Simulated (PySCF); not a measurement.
## C$_{3}$H$_{5}$BrGe: one change and its effect

System: C$_{3}$H$_{5}$BrGe, SMILES CC#[C][GeH2][Br].
Method of the first run: TDDFT PBE0/def2-SVP, vertical, gas phase, core orbitals frozen in the response (PySCF 2.14.0).

The geometry comes from this level: PBE0-D3(BJ)/def2-SVP. Text and figures count atoms from 1; the logs count them from 0 in places.

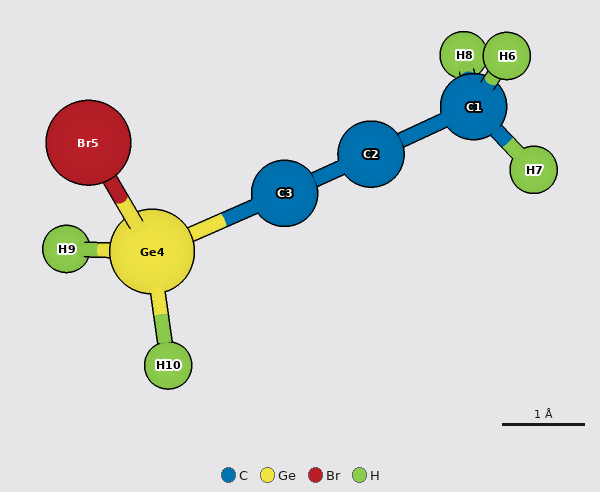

The structure as given in the input (ball-and-stick view, seen at a tilt; atoms are numbered from 1 in the order of the input). Sticks mark near contacts.

### The input, the first run
```
{"job": {"kind": "uv", "xc": "PBE0", "basis": "def2-SVP"}, "charge": 0, "multiplicity": 1}
C     -1.515225     0.535188     0.134634
C     -0.101627     0.261444    -0.036629
C      1.085654     0.025973    -0.173574
Ge     2.934510    -0.294474    -0.316865
Br     3.829808    -0.248489     1.816654
H     -1.698396     1.045565     1.093022
H     -1.893215     1.181865    -0.672216
H     -2.100435    -0.397305     0.128540
H      3.216735    -1.688601    -0.887111
H      3.619719     0.816586    -1.120940
```

The first line tells a small driver script what to run in PySCF; the rest is the geometry in Å.

Launched with:
```bash
OMP_NUM_THREADS=1 python <driver script> task.json out
```

Hardware: 1 CPU thread, shared host.

### Output (the first run)
```
coarse grid: 42648 points
cycle   1  E = -4767.0527412623  dE = -1.266e+00  |g| = 5.223e-01  |ddm| = 3.629e+00
cycle   2  E = -4767.0392969645  dE =  1.344e-02  |g| = 6.013e-01  |ddm| = 1.233e+00
cycle   3  E = -4767.1058829406  dE = -6.659e-02  |g| = 4.429e-02  |ddm| = 7.129e-01
cycle   4  E = -4767.1060175208  dE = -1.346e-04  |g| = 2.834e-02  |ddm| = 5.218e-02
cycle   5  E = -4767.1061826001  dE = -1.651e-04  |g| = 1.357e-02  |ddm| = 3.223e-02
cycle   6  E = -4767.1062273171  dE = -4.472e-05  |g| = 2.157e-03  |ddm| = 1.237e-02
cycle   7  E = -4767.1062286148  dE = -1.298e-06  |g| = 2.406e-04  |ddm| = 2.854e-03
final grid: 86600 points
cycle   8  E = -4767.1062146459  dE = -1.487e-08  |g| = 3.194e-04  |ddm| = 1.136e-03
cycle   9  E = -4767.1062146082  dE =  3.771e-08  |g| = 5.132e-04  |ddm| = 9.059e-04
cycle  10  E = -4767.1062146698  dE = -6.165e-08  |g| = 1.271e-04  |ddm| = 5.245e-04
cycle  11  E = -4767.1062146740  dE = -4.189e-09  |g| = 1.236e-05  |ddm| = 1.205e-04
cycle  12  E = -4767.1062146741  dE = -6.457e-11  |g| = 2.163e-06  |ddm| = 1.358e-05
converged SCF energy = -4767.1062146741

Static polarisability (au): isotropic 74.348, principal 51.687 66.516 104.841

Singlet excitations
state   eV       nm        f      main configurations
  1   5.5515    223.3   0.00027   H-1->L 0.85, H-2->L 0.09
  2   5.8727    211.1   0.04804   H->L 0.79, H-1->L+1 0.12
  3   5.9729    207.6   0.00493   H-2->L 0.86, H-1->L 0.11
  4   6.1406    201.9   0.00705   H-3->L 0.85, H-1->L+1 0.09
  5   6.2437    198.6   0.00061   H->L+1 0.81, H-3->L+1 0.14
  6   7.2206    171.7   0.15755   H-1->L+1 0.52, H->L+2 0.15, H-2->L+1 0.15
  7   7.3464    168.8   0.00055   H-3->L+1 0.82, H->L+1 0.15
  8   7.3831    167.9   0.08162   H-2->L+1 0.59, H->L+2 0.29
  9   7.5993    163.2   0.00472   H-1->L+2 0.73, H-2->L+2 0.15
 10   7.8613    157.7   0.01153   H-2->L+2 0.78, H-1->L+2 0.17

Triplet excitations (Tamm-Dancoff, eV): 4.7189 5.1295 5.2543 5.5210
```

The second run used a changed input.

### The two runs side by side

| quantity | the first run | the second run |
| --- | --- | --- |
| outcome | converged | converged |
| total energy (hartree) | −4767.106215 | −4767.167513 |
| HOMO (eV) | −7.81 | −7.71 |
| LUMO (eV) | −0.68 | −0.76 |
| dipole moment (D) | 2.80 | 3.03 |
| lowest excitation (eV) | 5.55 | 5.41 |
| SCF iterations | 12 | 12 |
| strongest computed line (eV) | 7.22 | 7.20 |
| basis functions | 131 | 116 |
| wall time (shared host) | 16 s | 14 s |

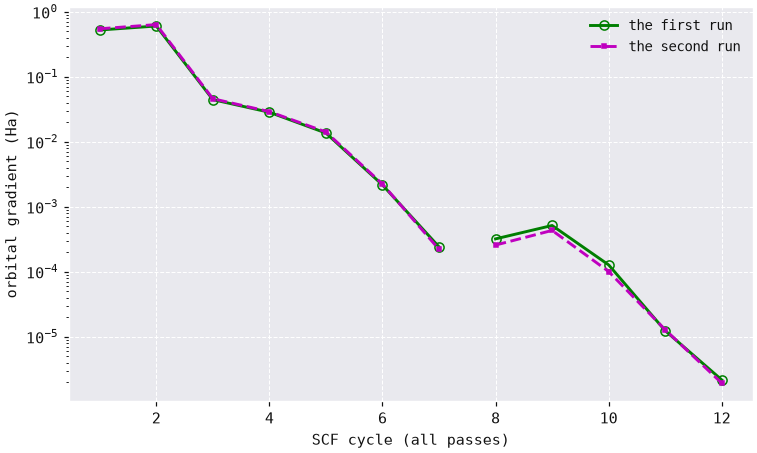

Convergence of the two runs: orbital gradient against the SCF cycle. A break in a curve parts two SCF passes (coarse and final grid). The first run takes 12 cycles in all, and the second run takes 12.

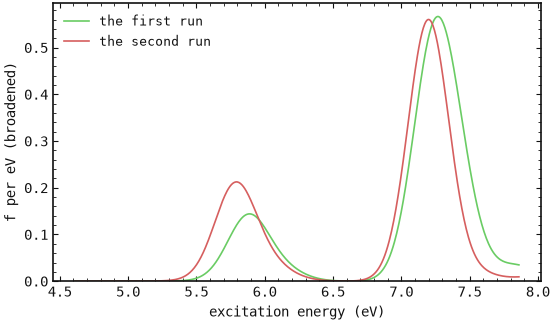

Absorption of the two runs from their computed states, each broadened by a Gaussian of 0.35 eV full width; the range ends where the shorter list of states ends.

What was changed in the input?

The change (lines with − go, lines with + come):
```diff
-"basis": "def2-SVP"
+"basis": "6-31G*"
```

The total energy of the second run is 38.5 kcal/mol lower, which measures the change of settings and not a stability. The HOMO goes from −7.81 to −7.71 eV. The LUMO goes from −0.68 to −0.76 eV. The dipole moment goes from 2.80 to 3.03 D. The lowest excitation goes from 5.55 to 5.41 eV. The number of SCF iterations is the same. The basis functions go from 131 to 116.

### Output (the second run)
```
coarse grid: 42648 points
cycle   1  E = -4767.1089894631  dE = -1.205e+00  |g| = 5.452e-01  |ddm| = 3.371e+00
cycle   2  E = -4767.0950187650  dE =  1.397e-02  |g| = 6.328e-01  |ddm| = 1.371e+00
cycle   3  E = -4767.1671896083  dE = -7.217e-02  |g| = 4.579e-02  |ddm| = 8.102e-01
cycle   4  E = -4767.1673106209  dE = -1.210e-04  |g| = 2.895e-02  |ddm| = 5.013e-02
cycle   5  E = -4767.1674833969  dE = -1.728e-04  |g| = 1.409e-02  |ddm| = 3.251e-02
cycle   6  E = -4767.1675314460  dE = -4.805e-05  |g| = 2.227e-03  |ddm| = 1.258e-02
cycle   7  E = -4767.1675326881  dE = -1.242e-06  |g| = 2.203e-04  |ddm| = 2.406e-03
final grid: 86600 points
cycle   8  E = -4767.1675126248  dE = -2.196e-08  |g| = 2.566e-04  |ddm| = 8.952e-04
cycle   9  E = -4767.1675125966  dE =  2.816e-08  |g| = 4.309e-04  |ddm| = 7.243e-04
cycle  10  E = -4767.1675126405  dE = -4.391e-08  |g| = 1.005e-04  |ddm| = 4.204e-04
cycle  11  E = -4767.1675126432  dE = -2.667e-09  |g| = 1.279e-05  |ddm| = 1.000e-04
cycle  12  E = -4767.1675126432  dE = -2.638e-11  |g| = 1.928e-06  |ddm| = 1.088e-05
converged SCF energy = -4767.1675126432

Static polarisability (au): isotropic 72.653, principal 49.160 65.126 103.672

Singlet excitations
state   eV       nm        f      main configurations
  1   5.4123    229.1   0.00032   H-1->L 0.93
  2   5.7785    214.6   0.07243   H->L 0.80, H-1->L+1 0.13
  3   5.9166    209.6   0.00793   H-2->L 0.96
  4   6.0710    204.2   0.00854   H-3->L 0.90
  5   6.2832    197.3   0.00052   H->L+1 0.89
  6   7.1992    172.2   0.20840   H-1->L+1 0.40, H->L+2 0.37, H->L 0.12
  7   7.5056    165.2   0.00130   H-1->L+2 0.82
  8   7.5764    163.6   0.00333   H-2->L+1 0.89
  9   7.6082    163.0   0.00126   H-3->L+1 0.89
 10   8.0076    154.8   0.00418   H-1->L+3 0.94

Triplet excitations (Tamm-Dancoff, eV): 4.6508 5.0385 5.2383 5.4743
```

For both runs: Spin–orbit coupling is left out, which matters for the heavy atoms.

Hardware used for the timed runs behind this: one thread of Arm Neoverse V1. The machines were shared with other jobs.
